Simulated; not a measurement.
# Yb4Mg: what a guessed cell relaxes into

The task: take a trial cell of Yb4Mg to zero force and stress.

Program: an electronic-structure code. Level of theory: DFT PBE, scalar-relativistic, plane waves, PAW. These are calculated values, not measurements.

**1. The system as given**

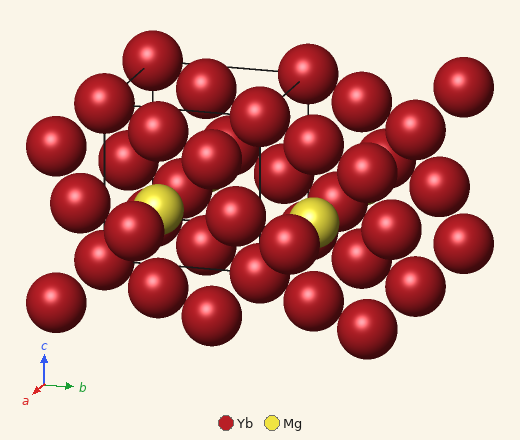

The starting structure, seen slightly off an axis (ytterbium red, magnesium yellow). 2×2×1 cells are drawn. Atoms on the faces are drawn again on the opposite ones.

Structure file:

```xyz
5
Lattice="4.8950 0.0000 0.0000 0.0000 4.8950 0.0000 0.0000 0.0000 4.8950" Properties=species:S:1:pos:R:3 pbc="T T T"
Yb    0.0000    2.4475    2.4475
Yb    2.4475    0.0000    2.4475
Yb    2.4475    2.4475    0.0000
Yb    0.0000    0.0000    0.0000
Mg    2.4475    2.4475    2.4475
```

The cell is invented: random cell by space group and Wyckoff sites (Pm-3m, No. 221). Its size is a rough estimate.

**2. The guess as it stands, on a coarse mesh**

The input, input.yaml:

```yaml
crystal:
  lattice:
    - [4.89496106, 0.0, 0.0]
    - [0.0, 4.89496106, 0.0]
    - [0.0, 0.0, 4.89496106]
  atoms:
    - { symbol: Yb, position: [0.0, 0.5, 0.5] }
    - { symbol: Yb, position: [0.5, 0.0, 0.5] }
    - { symbol: Yb, position: [0.5, 0.5, 0.0] }
    - { symbol: Yb, position: [0.0, 0.0, 0.0] }
    - { symbol: Mg, position: [0.5, 0.5, 0.5] }
basis:
  ecutwfc: 420
kpoints:
  mp_grid: { grid: [4, 4, 4] }
hamiltonian:
  xc: pbe
scf:
  occupations: { method: gaussian, width: 0.1 }
  lower_state_search: "off"
output:
  forces: true
  stress: true
  eigenvalues: true
```

Started as:

```
$ dft run input.yaml --threads 1 --pin off --max-ram 2560MiB --backend cpu --events-out ev --progress --plain --runs-dir out
```

The log of the run, shortened:

```text
Warning: RAYON_NUM_THREADS=1 ignored (pool sized by the plan → 1); use --threads N
[...]
Pseudopotentials: kind: paw
Pseudopotential: Yb, paw, valence charge 24, recommended cutoff 420 eV (normal), Yb.paw
Pseudopotential: Mg, paw, valence charge 10, recommended cutoff 420 eV (normal), Mg.paw
Functional definition: PBE
[...]
Crystal: 5 atoms, lattice volume = 117.286 Å³
Basis set: ecut = 420 eV, 2301 PW (Γ), exchange–correlation on 72×72×72 points (8 copies of the dense FFT grid, shifted against one another)
Bands: 64, of which v1, the nominal top of the filled ones, is band 53 counted from 1 (52 counted from 0)
Symmetry: 48 space group operations
Space group: Pm-3m (ITA 221), of the structure as read, at distance tolerance 4.9e-5 Å
[...]
SCF converged after 9 iterations
Free energy (F): -57097.497622 eV
[...]
E sigma→0 (E₀):  -57097.482117 eV
Entropy (-TS):   -0.031010 eV (-6.202 meV/atom)
Fermi energy:    14.621942 eV
[...]
--- Forces (eV/Å), atoms counted from 1 ---
  atom   1  Yb     0.00000000    -0.00000000     0.00000000
  atom   2  Yb     0.00000000    -0.00000000     0.00000000
  atom   3  Yb     0.00000000    -0.00000000     0.00000000
  atom   4  Yb    -0.00000000     0.00000000     0.00000000
  atom   5  Mg     0.00000000    -0.00000000     0.00000000
[...]
--- Stress (GPa, compression-positive) ---
       23.779522       0.000000      -0.000000
        0.000000      23.779522       0.000000
        0.000000       0.000000      23.779522
  P = ⅓ Tr σ = 23.7795 GPa (237.795 kbar)
--- Band table (eV; the first three rows and the last of 10) ---
[...]
```

Run time: 5.5 s. Hardware: 1 thread of Arm Neoverse V2, shared host; peak memory 0.39 GiB.

Read-out: pressure 23.8 GPa, largest force 0.00 eV/Å, gap on this mesh none (metal). A cheap, loose relaxation comes first.

(Part 1 of 4 ends here.)
